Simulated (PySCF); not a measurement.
C7H7, charge +1, SMILES `[cH+]1cccccc1`.

PySCF calculation, B3LYP/6-31+G*, gas phase; geometry: GFN2-xTB. No frequency check shows the geometry to be a minimum. The basis has diffuse s and p functions alone, which still leaves polarisabilities too small, most of all across bonds.

Coordinates in Å:

```
C1       1.3572    0.8530    0.0000
C2       0.1792    1.5930    0.0000
C3      -1.1337    1.1333    0.0000
C4      -1.5929   -0.1797    0.0000
C5      -0.8527   -1.3574    0.0000
C6       0.5296   -1.5130    0.0000
C7       1.5131   -0.5292    0.0000
H8       2.2749    1.4299    0.0000
H9       0.3005    2.6701    0.0000
H10     -1.9002    1.8997    0.0000
H11     -2.6700   -0.3012    0.0000
H12     -1.4292   -2.2753    0.0000
H13      0.8878   -2.5360    0.0000
H14      2.5363   -0.8871    0.0000
```

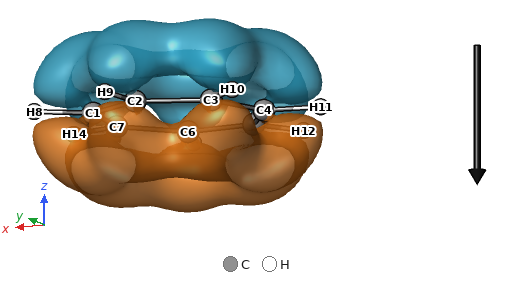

Change of the electron density in a uniform field of 0.21 V/Å along −z (arrow), surfaces at ±0.0008 e/Å³ (light blue: gain, orange: loss).

### How large is the response?

The induced dipole is 0.37 D (along the field); α along this axis, from the fields in both directions, is 36 bohr³ (5.3 Å³).

### Which atoms gain and lose the most charge?

Hardly any: no atom's Hirshfeld charge changes by as much as 0.002 e. The density shifts from one side of each atom to the other; 0.037 electrons are displaced in all.

Time and hardware: the PySCF run behind this (14 atoms in its input) took 44 s on one thread of Arm Neoverse V2. The host was shared with other jobs, which can slow a run.
